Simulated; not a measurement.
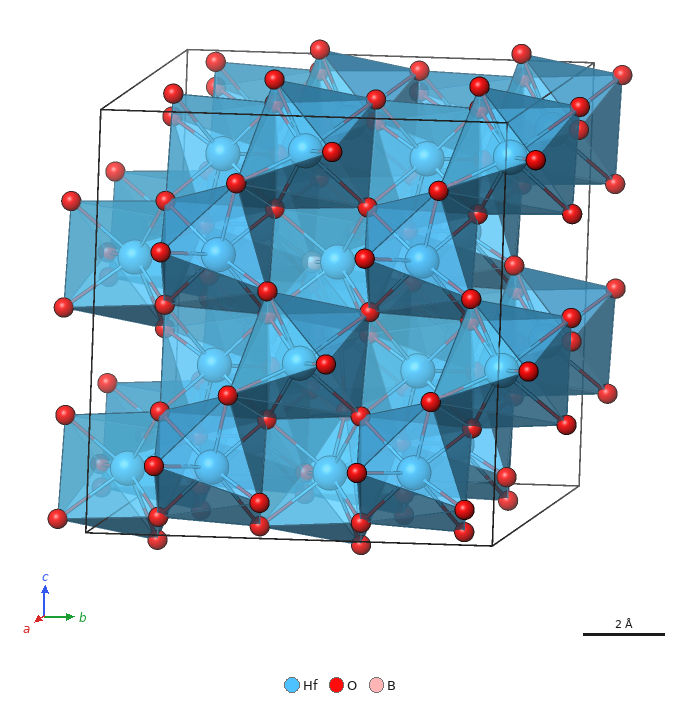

The input geometry (polyhedral view of the cell of the calculation, seen slightly off an axis; polyhedra are completed across the faces of the cell). An atom can appear more than once, as a periodic image.

**Hf₃₂O₆₄B (charge +2): geometry relaxation (part 1 of 3)**

System: Hf₃₂O₆₄B (defect cell, 97 atoms in the cell, total charge +2).
Method: DFT, PBEsol, PAW, plane waves.

### The program's output
```
Pseudopotentials: kind: paw
Functional definition: PBEsol
  exchange = pbesol_x
  correlation = pbesol_c
Crystal: 97 atoms, lattice volume = 1096.708 Å³
Basis set: ecut = 420 eV, 21483 PW (Γ), exchange–correlation on 144×144×144 points (8 copies of the dense FFT grid, shifted against one another)
Bands: 731, of which v1, the nominal top of the filled ones, is band 609 counted from 1 (608 counted from 0)
Symmetry: 1 space group operations
k-points: 1
Non-local potential: Hf, projectors of the file, l = 0: 3, l = 1: 2, l = 2: 2, l = 3: 3
Non-local potential: O, projectors of the file, l = 0: 2, l = 1: 2, l = 2: 1
Non-local potential: B, projectors of the file, l = 0: 2, l = 1: 2, l = 2: 1
PAW form: soft (Blöchl's): semilocal exchange-correlation on the pseudo side does not see the compensation charge
PAW frozen core: Hf, regenerated for the run's functional, and the local potential with it (the file was generated under x = pbe(κ = 0.804, μ = 0.2195149727645171), c = pbe(β = 0.06672455060314922))
PAW frozen core: O, regenerated for the run's functional, and the local potential with it (the file was generated under x = pbe(κ = 0.804, μ = 0.2195149727645171), c = pbe(β = 0.06672455060314922))
PAW frozen core: B, regenerated for the run's functional, and the local potential with it (the file was generated under x = pbe(κ = 0.804, μ = 0.2195149727645171), c = pbe(β = 0.06672455060314922))
PAW one-centre angular grid: Hf, 590 points (default); XC on 64 Gauss nodes
PAW one-centre angular grid: O, 110 points (default); XC on 64 Gauss nodes
PAW one-centre angular grid: B, 110 points (default); XC on 64 Gauss nodes
Initial density: superposition of atomic densities (chi_scale 0.1, normalization cell, long waves kept (reshape's long-wave potential 0.44 eV rms))
Starting moments: Σ|m| = 0.996 μB on 12 of 97 sites
Initial wavefunctions: pseudopotential atomic-orbital guess
Functional: x = pbesol(κ = 0.804, μ = 0.12345679012345678), c = pbesol(β = 0.046)
SCF iter   1: F=—  HF=-535439.171473 eV  |F-HF|=—  |Δ(HF+E_count)|=         —  Δρ=6.67e-2 (↑6.53e-2 ↓6.67e-2)  dr2=3.58e2  dr2_m=1.12e-1  M=0.929 μB ∫|m|=0.989 μB  β_m=0.30  ethr=3.10e-3  ⟨swp⟩=6.0  Hψ=4452  notcnv=0  defer=187
preconditioner: auto → Resta (q_TF=auto, 2.776 Å⁻¹)  ε∞=5.1  [insulator: Δε(μ)=0.066 eV  Ē_g=18.836 eV  σ=0.010 eV  W_gap=0.93  n_scr=410 (ndim 8)  ℏωp=38.1 eV  f_vac=0.006  D(μ)=6.87/eV (n_scr^D=22)  ε∞_Penn≈5.1]
spin=Collinear: Resta preconditioning applied to the charge; magnetization (m = ρ↑ − ρ↓) channel mixes plain (no charge-response kernel on spin).
SCF iter   2: F=—  HF=-535388.969520 eV  |F-HF|=—  |Δ(HF+E_count)|=    5.02e1  Δρ=3.44e-2 (↑3.40e-2 ↓3.44e-2)  dr2=4.63e1  dr2_m=8.26e-2  M=0.774 μB ∫|m|=0.910 μB  β_m=0.30  ethr=3.10e-3  ⟨swp⟩=4.0  Hψ=3140  notcnv=0  defer=236
SCF iter   3: F=—  HF=-535382.331941 eV  |F-HF|=—  |Δ(HF+E_count)|=    6.64e0  Δρ=2.41e-2 (↑2.41e-2 ↓2.38e-2)  dr2=3.16e1  dr2_m=8.72e-2  M=0.931 μB ∫|m|=0.996 μB  β_m=0.30  ethr=3.10e-3  ⟨swp⟩=3.0  Hψ=2200  notcnv=0  defer=236
SCF iter   4: F=—  HF=-535378.885015 eV  |F-HF|=—  |Δ(HF+E_count)|=    3.45e0  Δρ=2.54e-2 (↑2.54e-2 ↓2.18e-2)  dr2=4.62e1  dr2_m=9.20e-2  M=0.534 μB ∫|m|=0.613 μB  β_m=0.30  ethr=2.60e-3  ⟨swp⟩=3.0  Hψ=2082  notcnv=0  defer=234
SCF iter   5: F=—  HF=-535375.509214 eV  |F-HF|=—  |Δ(HF+E_count)|=    3.38e0  Δρ=1.38e-2 (↑1.38e-2 ↓1.23e-2)  dr2=1.27e1  dr2_m=6.95e-2  M=1.000 μB ∫|m|=1.048 μB  β_m=0.30  ethr=2.60e-3  ⟨swp⟩=3.0  Hψ=2658  notcnv=0  defer=234
SCF iter   6: F=—  HF=-535375.138283 eV  |F-HF|=—  |Δ(HF+E_count)|=   3.71e-1  Δρ=9.40e-3 (↑8.05e-3 ↓9.40e-3)  dr2=4.74e0  dr2_m=4.24e-2  M=1.000 μB ∫|m|=1.052 μB  β_m=0.30  ethr=1.04e-3  ⟨swp⟩=2.0  Hψ=1700  notcnv=0  defer=234
SCF iter   7: F=—  HF=-535375.351317 eV  |F-HF|=—  |Δ(HF+E_count)|=   2.13e-1  Δρ=1.04e-2 (↑1.04e-2 ↓9.96e-3)  dr2=8.97e0  dr2_m=3.74e-2  M=1.016 μB ∫|m|=1.070 μB  β_m=0.30  ethr=3.90e-4  ⟨swp⟩=4.0  Hψ=2149  notcnv=0  defer=234
SCF iter   8: F=—  HF=-535375.091289 eV  |F-HF|=—  |Δ(HF+E_count)|=   2.60e-1  Δρ=5.48e-3 (↑4.49e-3 ↓5.48e-3)  dr2=2.27e-1  dr2_m=1.58e-1  M=1.045 μB ∫|m|=1.480 μB  β_m=0.30  ethr=3.90e-4  ⟨swp⟩=2.0  Hψ=1691  notcnv=0  defer=234
SCF iter   9: F=—  HF=-535375.174098 eV  |F-HF|=—  |Δ(HF+E_count)|=   8.28e-2  Δρ=4.77e-3 (↑4.19e-3 ↓4.77e-3)  dr2=1.19e-1  dr2_m=1.66e-1  M=1.008 μB ∫|m|=1.776 μB  β_m=0.30  ethr=1.86e-5  ⟨swp⟩=3.0  Hψ=2210  notcnv=0  defer=234
SCF iter  10: F=—  HF=-535375.253079 eV  |F-HF|=—  |Δ(HF+E_count)|=   7.90e-2  Δρ=6.30e-3 (↑6.30e-3 ↓2.93e-3)  dr2=3.35e-1  dr2_m=1.90e-1  M=1.037 μB ∫|m|=2.123 μB  β_m=0.30  ethr=9.81e-6  ⟨swp⟩=4.0  Hψ=2403  notcnv=0  defer=234
SCF iter  11: F=—  HF=-535375.311344 eV  |F-HF|=—  |Δ(HF+E_count)|=   5.83e-2  Δρ=5.62e-3 (↑5.62e-3 ↓2.78e-3)  dr2=1.80e-1  dr2_m=1.71e-1  M=1.000 μB ∫|m|=2.342 μB  β_m=0.30  ethr=9.81e-6  ⟨swp⟩=5.5  Hψ=2440  notcnv=0  defer=233
SCF iter  12: F=—  HF=-535375.352321 eV  |F-HF|=—  |Δ(HF+E_count)|=   4.10e-2  Δρ=3.69e-3 (↑3.69e-3 ↓2.79e-3)  dr2=2.25e-2  dr2_m=1.04e-1  M=1.000 μB ∫|m|=2.401 μB  β_m=0.30  ethr=9.81e-6  ⟨swp⟩=3.5  Hψ=2151  notcnv=0  defer=233
SCF iter  13: F=—  HF=-535375.391102 eV  |F-HF|=—  |Δ(HF+E_count)|=   3.88e-2  Δρ=3.70e-3 (↑3.70e-3 ↓2.24e-3)  dr2=5.25e-2  dr2_m=8.67e-2  M=1.000 μB ∫|m|=2.543 μB  β_m=0.30  ethr=1.85e-6  ⟨swp⟩=2.5  Hψ=2321  notcnv=0  defer=233
SCF iter  14: F=—  HF=-535375.412438 eV  |F-HF|=—  |Δ(HF+E_count)|=   2.13e-2  Δρ=2.53e-3 (↑2.53e-3 ↓2.00e-3)  dr2=8.40e-3  dr2_m=5.12e-2  M=1.000 μB ∫|m|=2.579 μB  β_m=0.30  ethr=1.85e-6  ⟨swp⟩=3.0  Hψ=2212  notcnv=0  defer=233
SCF iter  15: F=—  HF=-535375.427108 eV  |F-HF|=—  |Δ(HF+E_count)|=   1.47e-2  Δρ=1.87e-3 (↑1.87e-3 ↓1.72e-3)  dr2=1.26e-3  dr2_m=3.23e-2  M=1.000 μB ∫|m|=2.620 μB  β_m=0.30  ethr=6.90e-7  ⟨swp⟩=2.5  Hψ=2427  notcnv=0  defer=233
Mixer restart at iter 15: flushing history
spin-set hold released at iteration 15 (site moments' squared step at or under half its running peak, from the soft ceiling on): the magnetisation degrees of freedom join the quasi-Newton model from the next iteration; the mixer history was flushed
SCF iter  16: F=—  HF=-535375.437392 eV  |F-HF|=—  |Δ(HF+E_count)|=   1.03e-2  Δρ=1.67e-3 (↑1.67e-3 ↓1.40e-3)  dr2=2.67e-3  dr2_m=2.35e-2  M=1.000 μB ∫|m|=2.676 μB  β_m=0.44  ethr=1.04e-7  ⟨swp⟩=3.0  Hψ=2575  notcnv=0  defer=233
SCF iter  17: F=—  HF=-535375.458142 eV  |F-HF|=—  |Δ(HF+E_count)|=   2.08e-2  Δρ=8.78e-4 (↑5.13e-4 ↓8.78e-4)  dr2=2.26e-2  dr2_m=1.30e-3  M=0.983 μB ∫|m|=2.770 μB  β_m=0.47  ethr=1.04e-7  ⟨swp⟩=3.5  Hψ=3148  notcnv=0  defer=233
SCF iter  18: F=—  HF=-535375.457785 eV  |F-HF|=—  |Δ(HF+E_count)|=   3.57e-4  Δρ=2.96e-4 (↑2.27e-4 ↓2.96e-4)  dr2=6.54e-4  dr2_m=4.93e-4  M=0.995 μB ∫|m|=2.876 μB  β_m=0.62  ethr=1.04e-7  ⟨swp⟩=3.0  Hψ=3325  notcnv=0  defer=233
SCF iter  19: F=—  HF=-535375.458071 eV  |F-HF|=—  |Δ(HF+E_count)|=   2.86e-4  Δρ=1.82e-4 (↑1.82e-4 ↓1.34e-4)  dr2=3.72e-4  dr2_m=1.83e-4  M=0.996 μB ∫|m|=2.862 μB  β_m=0.69  ethr=5.37e-8  ⟨swp⟩=2.5  Hψ=2382  notcnv=0  defer=233
SCF iter  20: F=—  HF=-535375.458154 eV  |F-HF|=—  |Δ(HF+E_count)|=   8.22e-5  Δρ=1.62e-4 (↑9.10e-5 ↓1.62e-4)  dr2=1.47e-4  dr2_m=1.34e-4  M=0.995 μB ∫|m|=2.864 μB  β_m=0.85  ethr=3.06e-8  ⟨swp⟩=2.0  Hψ=2194  notcnv=0  defer=233
relax step   1: F+E_penalty+E_count = -535375.45833837 eV  Δ(F+E_penalty+E_count) = +0.000e0 eV  max|allowed force component| = 6.964e0 eV/Å  Δτ_max = 0.0000 Å  (27 SCF iters, dr2 threshold 2.25e-5 eV, accepted)
Initial density: handed on by an earlier stage of this run
Starting moments: Σ|m| = 0.996 μB on 12 of 97 sites; this step starts from the density that it was given
Initial wavefunctions: those handed on with the density
preconditioner: auto → Resta (q_TF=auto, 2.776 Å⁻¹)  ε∞=5.5  [insulator: Δε(μ)=0.276 eV  Ē_g=17.931 eV  σ=0.010 eV  W_gap=1.00  n_scr=410 (ndim 8)  ℏωp=38.1 eV  f_vac=0.069  D(μ)=0.00/eV (n_scr^D=0)  ε∞_Penn≈5.5]
spin=Collinear: Resta preconditioning applied to the charge; magnetization (m = ρ↑ − ρ↓) channel mixes plain (no charge-response kernel on spin).
the starting moments were not kept: 4 of 12 ended reversed and 1 kept their direction, counting a site from 0.1 of the cell's largest site moment. The largest reversed, site 95 (counted from 0, in the order of the report's site_moments_mub), started with +0.083 μB and closes at -6.9e-1 μB in its sphere. The net magnetisation is 6.5e-3 μB in size, at most 0.1 of the 0.996 μB that the starting momen
relax step   2: F+E_penalty+E_count = -535379.45213486 eV  Δ(F+E_penalty+E_count) = -3.994e0 eV  max|allowed force component| = 2.052e0 eV/Å  Δτ_max = 0.1948 Å  (16 SCF iters, dr2 threshold 1.00e-4 eV, accepted)
[... from here on the SCF iterations and repeated set-up lines of each step are left out, up to the last step ...]
relax step   3: F+E_penalty+E_count = -535381.01306100 eV  Δ(F+E_penalty+E_count) = -1.561e0 eV  max|allowed force component| = 2.043e0 eV/Å  Δτ_max = 0.1959 Å  (10 SCF iters, dr2 threshold 1.00e-4 eV, accepted)
relax step   4: F+E_penalty+E_count = -535381.75280740 eV  Δ(F+E_penalty+E_count) = -7.397e-1 eV  max|allowed force component| = 1.231e0 eV/Å  Δτ_max = 0.1950 Å  (7 SCF iters, dr2 threshold 1.00e-4 eV, accepted)
relax step   5: F+E_penalty+E_count = -535382.43134688 eV  Δ(F+E_penalty+E_count) = -6.785e-1 eV  max|allowed force component| = 1.610e0 eV/Å  Δτ_max = 0.1951 Å  (7 SCF iters, dr2 threshold 1.00e-4 eV, accepted)
relax step   6: F+E_penalty+E_count = -535383.37460592 eV  Δ(F+E_penalty+E_count) = -9.433e-1 eV  max|allowed force component| = 2.965e0 eV/Å  Δτ_max = 0.1943 Å  (10 SCF iters, dr2 threshold 1.00e-4 eV, accepted)
relax step   7: F+E_penalty+E_count = -535385.32385840 eV  Δ(F+E_penalty+E_count) = -1.949e0 eV  max|allowed force component| = 3.180e0 eV/Å  Δτ_max = 0.1979 Å  (7 SCF iters, dr2 threshold 1.00e-4 eV, accepted)
relax step   8: F+E_penalty+E_count = -535386.30248110 eV  Δ(F+E_penalty+E_count) = -9.786e-1 eV  max|allowed force component| = 1.069e0 eV/Å  Δτ_max = 0.1985 Å  (7 SCF iters, dr2 threshold 1.00e-4 eV, accepted)
relax step   9: F+E_penalty+E_count = -535386.71718417 eV  Δ(F+E_penalty+E_count) = -4.147e-1 eV  max|allowed force component| = 1.998e0 eV/Å  Δτ_max = 0.1919 Å  (7 SCF iters, dr2 threshold 1.00e-4 eV, accepted)
relax step  10: F+E_penalty+E_count = -535387.13948248 eV  Δ(F+E_penalty+E_count) = -4.223e-1 eV  max|allowed force component| = 9.571e-1 eV/Å  Δτ_max = 0.2000 Å  (8 SCF iters, dr2 threshold 1.00e-4 eV, accepted)
relax step  11: F+E_penalty+E_count = -535387.34996060 eV  Δ(F+E_penalty+E_count) = -2.105e-1 eV  max|allowed force component| = 3.004e0 eV/Å  Δτ_max = 0.1938 Å  (8 SCF iters, dr2 threshold 1.00e-4 eV, accepted)
relax step  12: F+E_penalty+E_count = -535387.76395259 eV  Δ(F+E_penalty+E_count) = -4.140e-1 eV  max|allowed force component| = 1.422e0 eV/Å  Δτ_max = 0.0762 Å  (10 SCF iters, dr2 threshold 1.00e-4 eV, accepted)
relax step  13: F+E_penalty+E_count = -535388.58227851 eV  Δ(F+E_penalty+E_count) = -8.183e-1 eV  max|allowed force component| = 2.070e0 eV/Å  Δτ_max = 0.1953 Å  (7 SCF iters, dr2 threshold 1.00e-4 eV, accepted)
relax step  14: F+E_penalty+E_count = -535388.79940515 eV  Δ(F+E_penalty+E_count) = -2.171e-1 eV  max|allowed force component| = 2.334e0 eV/Å  Δτ_max = 0.1966 Å  (6 SCF iters, dr2 threshold 1.00e-4 eV, accepted)
relax step  15: F+E_penalty+E_count = -535389.21925881 eV  Δ(F+E_penalty+E_count) = -4.199e-1 eV  max|allowed force component| = 1.047e0 eV/Å  Δτ_max = 0.1650 Å  (6 SCF iters, dr2 threshold 1.00e-4 eV, accepted)
relax step  16: F+E_penalty+E_count = -535389.41717985 eV  Δ(F+E_penalty+E_count) = -1.979e-1 eV  max|allowed force component| = 9.170e-1 eV/Å  Δτ_max = 0.2000 Å  (6 SCF iters, dr2 threshold 1.00e-4 eV, accepted)
relax step  17: F+E_penalty+E_count = -535389.55914036 eV  Δ(F+E_penalty+E_count) = -1.420e-1 eV  max|allowed force component| = 3.162e-1 eV/Å  Δτ_max = 0.0525 Å  (5 SCF iters, dr2 threshold 1.00e-4 eV, accepted)
relax step  18: F+E_penalty+E_count = -535389.68339551 eV  Δ(F+E_penalty+E_count) = -1.243e-1 eV  max|allowed force component| = 3.784e-1 eV/Å  Δτ_max = 0.2000 Å  (7 SCF iters, dr2 threshold 1.19e-5 eV, accepted)
relax step  19: F+E_penalty+E_count = -535389.79806041 eV  Δ(F+E_penalty+E_count) = -1.147e-1 eV  max|allowed force component| = 5.512e-1 eV/Å  Δτ_max = 0.2000 Å  (7 SCF iters, dr2 threshold 1.70e-5 eV, accepted)
relax step  20: F+E_penalty+E_count = -535389.99695161 eV  Δ(F+E_penalty+E_count) = -1.989e-1 eV  max|allowed force component| = 5.291e-1 eV/Å  Δτ_max = 0.2000 Å  (6 SCF iters, dr2 threshold 1.00e-4 eV, accepted)
relax step  21: F+E_penalty+E_count = -535390.25884204 eV  Δ(F+E_penalty+E_count) = -2.619e-1 eV  max|allowed force component| = 5.854e-1 eV/Å  Δτ_max = 0.1945 Å  (6 SCF iters, dr2 threshold 1.00e-4 eV, accepted)
relax step  22: F+E_penalty+E_count = -535390.56004702 eV  Δ(F+E_penalty+E_count) = -3.012e-1 eV  max|allowed force component| = 7.308e-1 eV/Å  Δτ_max = 0.2000 Å  (6 SCF iters, dr2 threshold 1.00e-4 eV, accepted)
relax step  23: F+E_penalty+E_count = -535390.93753083 eV  Δ(F+E_penalty+E_count) = -3.775e-1 eV  max|allowed force component| = 7.622e-1 eV/Å  Δτ_max = 0.1952 Å  (6 SCF iters, dr2 threshold 1.00e-4 eV, accepted)
relax step  24: F+E_penalty+E_count = -535391.32806569 eV  Δ(F+E_penalty+E_count) = -3.905e-1 eV  max|allowed force component| = 7.750e-1 eV/Å  Δτ_max = 0.1956 Å  (5 SCF iters, dr2 threshold 1.00e-4 eV, accepted)
relax step  25: F+E_penalty+E_count = -535391.68307026 eV  Δ(F+E_penalty+E_count) = -3.550e-1 eV  max|allowed force component| = 7.868e-1 eV/Å  Δτ_max = 0.1951 Å  (5 SCF iters, dr2 threshold 1.00e-4 eV, accepted)
relax step  26: F+E_penalty+E_count = -535391.96206577 eV  Δ(F+E_penalty+E_count) = -2.790e-1 eV  max|allowed force component| = 5.231e-1 eV/Å  Δτ_max = 0.2000 Å  (5 SCF iters, dr2 threshold 1.00e-4 eV, accepted)
relax step  27: F+E_penalty+E_count = -535392.18599558 eV  Δ(F+E_penalty+E_count) = -2.239e-1 eV  max|allowed force component| = 4.510e-1 eV/Å  Δτ_max = 0.1950 Å  (5 SCF iters, dr2 threshold 1.00e-4 eV, accepted)
relax step  28: F+E_penalty+E_count = -535392.38722610 eV  Δ(F+E_penalty+E_count) = -2.012e-1 eV  max|allowed force component| = 5.920e-1 eV/Å  Δτ_max = 0.2000 Å  (6 SCF iters, dr2 threshold 8.99e-5 eV, accepted)
relax step  29: F+E_penalty+E_count = -535392.67703370 eV  Δ(F+E_penalty+E_count) = -2.898e-1 eV  max|allowed force component| = 9.304e-1 eV/Å  Δτ_max = 0.1987 Å  (6 SCF iters, dr2 threshold 1.00e-4 eV, accepted)
relax step  30: F+E_penalty+E_count = -535392.68632083 eV  Δ(F+E_penalty+E_count) = -9.287e-3 eV  max|allowed force component| = 7.331e-1 eV/Å  Δτ_max = 0.1986 Å  (6 SCF iters, dr2 threshold 1.00e-4 eV, accepted)
relax step  31: F+E_penalty+E_count = -535392.79349206 eV  Δ(F+E_penalty+E_count) = -1.072e-1 eV  max|allowed force component| = 2.639e-1 eV/Å  Δτ_max = 0.0887 Å  (5 SCF iters, dr2 threshold 1.00e-4 eV, accepted)
relax step  32: F+E_penalty+E_count = -535392.78927896 eV  Δ(F+E_penalty+E_count) = +4.213e-3 eV  max|allowed force component| = 1.998e-1 eV/Å  Δτ_max = 0.0356 Å  (6 SCF iters, dr2 threshold 9.02e-6 eV, rejected (line search))
SCF 33 converged in 8 iterations: F = -535392.805905 eV  dr2 = 3.52e-8
relax step  33: F+E_penalty+E_count = -535392.80590527 eV  Δ(F+E_penalty+E_count) = -1.241e-2 eV  max|allowed force component| = 1.932e-1 eV/Å  Δτ_max = 0.0178 Å  (8 SCF iters, accepted)
SCF 34 converged in 5 iterations: F = -535392.807677 eV  dr2 = 1.34e-6
relax step  34: F+E_penalty+E_count = -535392.80767689 eV  Δ(F+E_penalty+E_count) = -1.772e-3 eV  max|allowed force component| = 6.378e-2 eV/Å  Δτ_max = 0.0144 Å  (5 SCF iters, dr2 threshold 4.84e-6 eV, accepted)
SCF iter   1: F=—  HF=-535392.799848 eV  |F-HF|=—  |Δ(HF+E_count)|=         —  Δρ=1.83e-4 (↑1.83e-4 ↓1.81e-4)  dr2=7.56e-4  dr2_m=4.78e-6  M=-1.000 μB ∫|m|=1.035 μB  β_m=0.30  ethr=4.77e-7  ⟨swp⟩=2.0  Hψ=2667  notcnv=0  defer=237
preconditioner: auto → Resta (q_TF=auto, 2.776 Å⁻¹)  ε∞=5.5  [insulator: Δε(μ)=0.965 eV  Ē_g=18.043 eV  σ=0.010 eV  W_gap=1.00  n_scr=410 (ndim 8)  ℏωp=38.1 eV  f_vac=0.073  D(μ)=0.00/eV (n_scr^D=0)  ε∞_Penn≈5.5]
spin=Collinear: Resta preconditioning applied to the charge; magnetization (m = ρ↑ − ρ↓) channel mixes plain (no charge-response kernel on spin).
SCF iter   2: F=—  HF=-535392.799688 eV  |F-HF|=—  |Δ(HF+E_count)|=   1.61e-4  Δρ=1.26e-4 (↑1.26e-4 ↓1.25e-4)  dr2=3.39e-4  dr2_m=2.63e-6  M=-1.000 μB ∫|m|=1.035 μB  β_m=0.59  ethr=6.21e-8  ⟨swp⟩=1.5  Hψ=1683  notcnv=0  defer=237
SCF iter   3: F=—  HF=-535392.799705 eV  |F-HF|=—  |Δ(HF+E_count)|=   1.71e-5  Δρ=2.23e-5 (↑2.23e-5 ↓2.21e-5)  dr2=1.20e-5  dr2_m=1.13e-7  M=-1.000 μB ∫|m|=1.035 μB  β_m=0.62  ethr=2.79e-8  ⟨swp⟩=2.0  Hψ=2372  notcnv=0  defer=237
SCF iter   4: F=—  HF=-535392.808610 eV  |F-HF|=—  |Δ(HF+E_count)|=   8.90e-3  Δρ=7.18e-6 (↑7.01e-6 ↓7.18e-6)  dr2=1.83e-6  dr2_m=1.05e-8  M=-1.000 μB ∫|m|=1.035 μB  β_m=0.72  ethr=9.88e-10  ⟨swp⟩=2.0  Hψ=2440  notcnv=0  defer=237
SCF iter   5: F=—  HF=-535392.808610 eV  |F-HF|=—  |Δ(HF+E_count)|=   8.88e-8  Δρ=1.85e-6 (↑1.83e-6 ↓1.85e-6)  dr2=1.54e-7  dr2_m=4.89e-10  M=-1.000 μB ∫|m|=1.035 μB  β_m=0.74  ethr=1.50e-10  ⟨swp⟩=2.0  Hψ=2376  notcnv=0  defer=237
SCF iter   6: F=-535392.808610 eV  HF=-535392.808610 eV  |F-HF|=3.64e-8  |Δ(HF+E_count)|=   4.07e-9  Δρ=1.04e-6 (↑1.04e-6 ↓1.01e-6)  dr2=4.22e-8  dr2_m=1.27e-10  M=-1.000 μB ∫|m|=1.035 μB  ethr=8.22e-12  ⟨swp⟩=8.0  Hψ=5606  notcnv=0
SCF 35 converged in 6 iterations: F = -535392.808610 eV  dr2 = 4.22e-8
relax step  35: F+E_penalty+E_count = -535392.80860963 eV  Δ(F+E_penalty+E_count) = -9.327e-4 eV  max|allowed force component| = 1.345e-2 eV/Å  Δτ_max = 0.0048 Å  (6 SCF iters, accepted)
```

Timing: the PBEsol relaxation behind this (97 atoms in its input) took 1.7 min on one NVIDIA H100 GPU, with 4 threads of AMD EPYC 7R13. Launch command: `dft run in.yaml --threads 4 --pin off --max-ram 38950MiB --runs-dir r --events-out ev --progress --plain --backend cuda --devices 0, --max-vram 37GiB`. The host was shared, and the program was a development build.
